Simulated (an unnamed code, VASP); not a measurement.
# Cross-check of AgF between VASP and the unnamed code

Aim: how closely do two programs agree when they are given the same cell, functional and k mesh? The cell is generated by rule, not measured, and may not be a known phase. The cell is taken from a series of runs on this material, whose earlier steps may have relaxed or scaled it; both programs get it as it stands.

Method: plane waves, with VASP 6.6.1 beside it; zone-centre phonons at PBEsol, in the unnamed code.

The structure was built from a prototype and need not be the compound's stable phase.

## Step 1: The starting structure

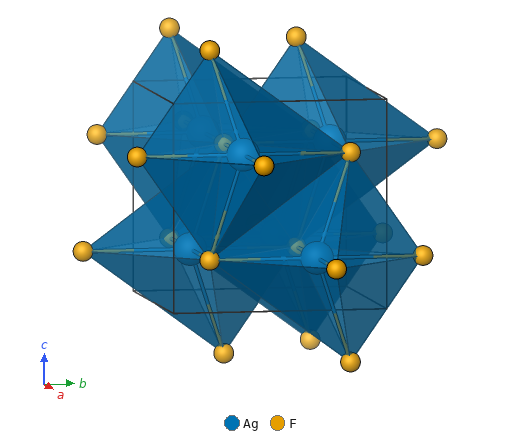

The starting structure, seen slightly off an axis (silver blue, fluorine orange). This picture shows the conventional cell, with its axes. Some periodic images of atoms are drawn too.

## Step 2: VASP: zone-centre phonons, PBEsol

Second derivatives magnify differences that forces hide, and they need a tight electronic threshold.

Lines of VASP's logs that name or quote its potential files are left out.

INCAR

```
SYSTEM = AgF
PREC = Accurate
ENCUT = 600
EDIFF = 1E-08
NELM = 120
ISMEAR = 1
SIGMA = 0.15
LREAL = .FALSE.
ALGO = Normal
GGA = PS
NBANDS = 24
LASPH = .TRUE.
LORBIT = 11
LWAVE = .FALSE.
LCHARG = .FALSE.
ISIF = 2
IBRION = 8
GGA_COMPAT = .FALSE.
KPAR = 2
```

POSCAR

```
AgF
1.0
    2.3490466672     -2.4836671540      0.0000000000
    2.3490466672      2.4836671540      0.0000000000
    0.0000000000      0.0000000000      4.8225385915
Ag F
2 2
Direct
    0.6730840184      0.3269159816      0.7500000000
    0.3269159816      0.6730840184      0.2500000000
    0.1700326416      0.8299673584      0.7500000000
    0.8299673584      0.1700326416      0.2500000000
```

KPOINTS

```
Automatic mesh
0
Gamma
12 12 8
0 0 0
```

The projector-augmented-wave data sets are Ag and F (PBE family, release 64).

The run is started by

```console
mpirun -np 2 vasp_std
```

Numbers of over 12 decimals in the logs are rounded to 6 here.

The program printed:

```text
[banner, memory and clock lines left out]
running    2 mpi-ranks, on    1 nodes
 distrk:  each k-point on    1 cores,    2 groups
 distr:  one band on    1 cores,    1 groups

 POSCAR found type information on POSCAR AgF
 POSCAR found :  2 types and       4 ions
|                                                                             |
|               ----> ADVICE to this user running VASP <----                  |
|                                                                             |
|     You enforced a specific xc type in the INCAR file but a different       |
|     [... a line on the potential file left out ...]
|     I HOPE YOU KNOW WHAT YOU ARE DOING!                                     |
|                                                                             |

 LDA part: xc-table for (Slater+PW92), standard interpolation
 POSCAR, INCAR and KPOINTS ok, starting setup
 FFT: planning ... GRIDC
 FFT: planning ... GRID_SOFT
 FFT: planning ... GRID
 WAVECAR not read
 entering main loop
       N       E                     dE             d eps       ncg     rms          rms(c)
DAV:   1     0.279730768753E+03    0.27973E+03   -0.21720E+04 10320   0.167E+03
DAV:   2    -0.312930653450E+01   -0.28286E+03   -0.27028E+03 11696   0.375E+02
DAV:   3    -0.153783887953E+02   -0.12249E+02   -0.12184E+02 11656   0.829E+01
DAV:   4    -0.154433733304E+02   -0.64985E-01   -0.64980E-01 11672   0.623E+00
DAV:   5    -0.154437120850E+02   -0.33875E-03   -0.33875E-03 11928   0.451E-01    0.838E+00
DAV:   6    -0.140572713712E+02    0.13864E+01   -0.53456E+00 12216   0.248E+01    0.674E+00
DAV:   7    -0.139853555717E+02    0.71916E-01   -0.57523E-01 10336   0.876E+00    0.422E+00
DAV:   8    -0.139720195392E+02    0.13336E-01   -0.26782E-01 11080   0.454E+00    0.126E+00
DAV:   9    -0.139578082224E+02    0.14211E-01   -0.31228E-02 12736   0.207E+00    0.294E-01
DAV:  10    -0.139578051640E+02    0.30584E-05   -0.58337E-03 10464   0.609E-01    0.801E-02
DAV:  11    -0.139578459209E+02   -0.40757E-04   -0.51811E-05 12104   0.723E-02    0.235E-02
DAV:  12    -0.139578414576E+02    0.44633E-05   -0.14751E-05 10992   0.361E-02    0.969E-03
DAV:  13    -0.139578413330E+02    0.12464E-06   -0.95627E-07 11712   0.826E-03    0.445E-03
DAV:  14    -0.139578411775E+02    0.15545E-06   -0.49756E-07 11608   0.753E-03    0.551E-04
DAV:  15    -0.139578411657E+02    0.11847E-07   -0.37362E-08 10968   0.179E-03    0.257E-04
DAV:  16    -0.139578411696E+02   -0.38781E-08   -0.42744E-09  5824   0.892E-04
   1 F= -.13957841E+02 E0= -.13958310E+02  d E =0.140712E-02
 Linear response reoptimize wavefunctions to high precision
DAV:   1    -0.139578411694E+02    0.16189E-09   -0.11786E-09  5904   0.292E-04
DAV:   2    -0.139578411694E+02    0.27285E-11   -0.54925E-11  5680   0.554E-05
 Linear response DOF=           6
 Linear response progress:
  Degree of freedom:   1/  6
       N       E                     dE             d eps       ncg     rms          rms(c)
RMM:   1    -0.307257920933E+00   -0.30726E+00   -0.22377E-01 27954   0.315E+00
RMM:   2    -0.301669273253E+00    0.55886E-02   -0.43264E-03 26542   0.418E-01    0.520E-02
RMM:   3    -0.301393659735E+00    0.27561E-03   -0.99082E-05 28669   0.608E-02    0.276E-02
RMM:   4    -0.301165639950E+00    0.22802E-03   -0.18692E-05 28855   0.287E-02    0.516E-03
RMM:   5    -0.301143449591E+00    0.22190E-04   -0.65797E-07 29594   0.573E-03    0.309E-03
RMM:   6    -0.301142129037E+00    0.13206E-05   -0.14071E-07 29565   0.273E-03    0.121E-03
RMM:   7    -0.301147578589E+00   -0.54496E-05   -0.57431E-08 29197   0.152E-03    0.208E-04
RMM:   8    -0.301148889580E+00   -0.13110E-05   -0.10153E-08 29722   0.255E-04    0.677E-05
RMM:   9    -0.301149003045E+00   -0.11347E-06   -0.86501E-09 29860   0.760E-05    0.141E-05
RMM:  10    -0.301148814264E+00    0.18878E-06   -0.80390E-09 29431   0.232E-05    0.433E-06
RMM:  11    -0.301148727959E+00    0.86305E-07   -0.86001E-09 28074   0.158E-05    0.994E-07
RMM:  12    -0.301148727425E+00    0.53411E-09   -0.10487E-08 16962   0.110E-05    0.582E-07
 first order change of Fermi-energy  -0.46447E-03
 force on displaced ion       1 direction 1 :  -4.153  -0.000   0.000
 Linear response progress:
  Degree of freedom:   2/  6
       N       E                     dE             d eps       ncg     rms          rms(c)
RMM:   1    -0.305755754789E+00   -0.30576E+00   -0.21675E-01 16142   0.313E+00
RMM:   2    -0.301538012842E+00    0.42177E-02   -0.33714E-03 15708   0.378E-01    0.528E-02
RMM:   3    -0.301248687506E+00    0.28933E-03   -0.91177E-05 16594   0.627E-02    0.315E-02
RMM:   4    -0.301127278505E+00    0.12141E-03   -0.15957E-05 17052   0.291E-02    0.230E-02
RMM:   5    -0.300986736079E+00    0.14054E-03   -0.39390E-06 16894   0.160E-02    0.591E-03
RMM:   6    -0.300946621203E+00    0.40115E-04   -0.62093E-07 17088   0.550E-03    0.214E-03
RMM:   7    -0.300943908720E+00    0.27125E-05    0.53961E-08 17114   0.149E-03    0.902E-04
RMM:   8    -0.300946163919E+00   -0.22552E-05    0.53372E-08 16969   0.844E-04    0.153E-04
RMM:   9    -0.300946077364E+00    0.86554E-07   -0.11901E-08 17258   0.153E-04    0.703E-05
RMM:  10    -0.300945969725E+00    0.10764E-06    0.35373E-10 17170   0.719E-05    0.215E-05
RMM:  11    -0.300945889195E+00    0.80530E-07   -0.29040E-09 17180   0.416E-05    0.711E-06
RMM:  12    -0.300945821543E+00    0.67652E-07   -0.44913E-09 16530   0.196E-05    0.685E-07
RMM:  13    -0.300945820456E+00    0.10867E-08   -0.91060E-09 10386   0.146E-05    0.310E-07
 first order change of Fermi-energy  -0.13810E+00
 force on displaced ion       1 direction 2 :   0.000  -2.457   0.000
 Linear response progress:
  Degree of freedom:   3/  6
       N       E                     dE             d eps       ncg     rms          rms(c)
RMM:   1    -0.315680399879E+00   -0.31568E+00   -0.21857E-01 24687   0.312E+00
RMM:   2    -0.311160614452E+00    0.45198E-02   -0.34927E-03 23425   0.378E-01    0.473E-02
RMM:   3    -0.310964419916E+00    0.19619E-03   -0.80131E-05 24480   0.543E-02    0.260E-02
RMM:   4    -0.310816500976E+00    0.14792E-03   -0.10030E-05 25168   0.209E-02    0.529E-03
RMM:   5    -0.310796553663E+00    0.19947E-04   -0.67350E-07 25370   0.559E-03    0.286E-03
RMM:   6    -0.310794921614E+00    0.16320E-05   -0.58425E-08 25374   0.251E-03    0.118E-03
RMM:   7    -0.310798650946E+00   -0.37293E-05   -0.54562E-08 25112   0.137E-03    0.208E-04
RMM:   8    -0.310799233928E+00   -0.58298E-06   -0.72450E-09 25580   0.227E-04    0.862E-05
RMM:   9    -0.310799439488E+00   -0.20556E-06   -0.25327E-09 25733   0.940E-05    0.241E-05
RMM:  10    -0.310799371868E+00    0.67621E-07   -0.46185E-09 25237   0.455E-05    0.900E-06
RMM:  11    -0.310799298326E+00    0.73542E-07   -0.98647E-09 25439   0.245E-05    0.301E-06
RMM:  12    -0.310799280953E+00    0.17373E-07   -0.23576E-08 22014   0.185E-05    0.536E-07
RMM:  13    -0.310799278539E+00    0.24141E-08   -0.76763E-09 10528   0.158E-05    0.188E-07
 first order change of Fermi-energy   0.17194E-03
 force on displaced ion       1 direction 3 :   0.000  -0.003  -2.218
 Linear response progress:
  Degree of freedom:   4/  6
       N       E                     dE             d eps       ncg     rms          rms(c)
RMM:   1    -0.531940940373E+00   -0.53194E+00    0.81691E-01 34133   0.435E+00
RMM:   2    -0.529716881943E+00    0.22241E-02   -0.49648E-03 26980   0.523E-01    0.665E-02
RMM:   3    -0.530485779687E+00   -0.76890E-03   -0.19791E-04 26158   0.898E-02    0.373E-02
RMM:   4    -0.531325608027E+00   -0.83983E-03   -0.80759E-05 25550   0.560E-02    0.842E-03
RMM:   5    -0.531394432941E+00   -0.68825E-04   -0.24949E-06 28795   0.114E-02    0.168E-03
RMM:   6    -0.531350522769E+00    0.43910E-04   -0.26414E-07 26720   0.299E-03    0.607E-04
RMM:   7    -0.531346460767E+00    0.40620E-05   -0.11368E-08 29372   0.699E-04    0.357E-04
RMM:   8    -0.531345053395E+00    0.14074E-05    0.92853E-10 29483   0.349E-04    0.598E-05
RMM:   9    -0.531344687600E+00    0.36579E-06   -0.18543E-09 29576   0.727E-05    0.252E-05
RMM:  10    -0.531344251046E+00    0.43655E-06    0.29525E-10 28266   0.392E-05    0.729E-06
RMM:  11    -0.531344248989E+00    0.20575E-08   -0.10067E-09 29207   0.222E-05    0.219E-06
 first order change of Fermi-energy   0.49560E-03
 force on displaced ion       3 direction 1 :  -3.946   0.000   0.000
 Linear response progress:
  Degree of freedom:   5/  6
       N       E                     dE             d eps       ncg     rms          rms(c)
RMM:   1    -0.532121075871E+00   -0.53212E+00    0.79175E-01 20016   0.439E+00
RMM:   2    -0.530129254547E+00    0.19918E-02   -0.44231E-03 15845   0.493E-01    0.705E-02
RMM:   3    -0.530894110383E+00   -0.76486E-03   -0.15622E-04 15273   0.827E-02    0.394E-02
RMM:   4    -0.531561307831E+00   -0.66720E-03   -0.53879E-05 15390   0.504E-02    0.248E-02
RMM:   5    -0.531779557371E+00   -0.21825E-03   -0.10669E-05 16104   0.228E-02    0.708E-03
RMM:   6    -0.531831472554E+00   -0.51915E-04   -0.80433E-07 16875   0.703E-03    0.314E-03
RMM:   7    -0.531822175408E+00    0.92971E-05   -0.34292E-07 16462   0.282E-03    0.869E-04
RMM:   8    -0.531809581577E+00    0.12594E-04    0.13742E-08 15811   0.102E-03    0.251E-04
RMM:   9    -0.531809270413E+00    0.31116E-06   -0.11028E-08 16793   0.258E-04    0.103E-04
RMM:  10    -0.531808366812E+00    0.90360E-06    0.39864E-09 17013   0.136E-04    0.184E-05
RMM:  11    -0.531808049521E+00    0.31729E-06   -0.39002E-09 15966   0.343E-05    0.750E-06
RMM:  12    -0.531808071234E+00   -0.21713E-07   -0.40375E-09 17054   0.254E-05    0.120E-06
RMM:  13    -0.531808073995E+00   -0.27609E-08   -0.96717E-09 12291   0.144E-05    0.724E-07
 first order change of Fermi-energy  -0.16016E+00
 force on displaced ion       3 direction 2 :   0.000  -2.354   0.000
 Linear response progress:
  Degree of freedom:   6/  6
       N       E                     dE             d eps       ncg     rms          rms(c)
RMM:   1    -0.544695758128E+00   -0.54470E+00    0.77772E-01 29570   0.445E+00
RMM:   2    -0.542437128430E+00    0.22586E-02   -0.42979E-03 23654   0.487E-01    0.716E-02
RMM:   3    -0.543189003419E+00   -0.75187E-03   -0.14587E-04 22521   0.743E-02    0.417E-02
RMM:   4    -0.544057392644E+00   -0.86839E-03   -0.58200E-05 21622   0.482E-02    0.912E-03
RMM:   5    -0.544168221558E+00   -0.11083E-03   -0.29574E-06 25163   0.120E-02    0.432E-03
RMM:   6    -0.544172703659E+00   -0.44821E-05   -0.40125E-07 25220   0.433E-03    0.124E-03
RMM:   7    -0.544150763823E+00    0.21940E-04   -0.63493E-08 23666   0.134E-03    0.391E-04
RMM:   8    -0.544150621243E+00    0.14258E-06   -0.74291E-09 24774   0.488E-04    0.786E-05
RMM:   9    -0.544151688601E+00   -0.10674E-05   -0.19068E-09 23631   0.129E-04    0.421E-05
RMM:  10    -0.544151741903E+00   -0.53301E-07   -0.20550E-09 24846   0.772E-05    0.548E-06
RMM:  11    -0.544151712186E+00    0.29716E-07   -0.27117E-09 25754   0.180E-05    0.309E-06
RMM:  12    -0.544151665880E+00    0.46306E-07   -0.27473E-09 23788   0.149E-05    0.564E-07
RMM:  13    -0.544151668006E+00   -0.21264E-08   -0.23003E-09 12703   0.108E-05    0.247E-07
 first order change of Fermi-energy  -0.32623E-03
 force on displaced ion       3 direction 3 :   0.000  -0.003  -1.840
 Linear response finished
```

(Part 1 of 2 ends here.)

[Lines on the potential files, build, host, timing and source positions are cut from VASP's logs without a mark.]

[Logs are printed without paths, hosts, clocks, repeated set-up lines and the standing remarks that a program may print on its own settings, such as how far it seeks lower states.]

[Hosts, paths, dates, database ids (printed as entryN), source tags and the programs' standing remarks are cut or masked in the printed files.]
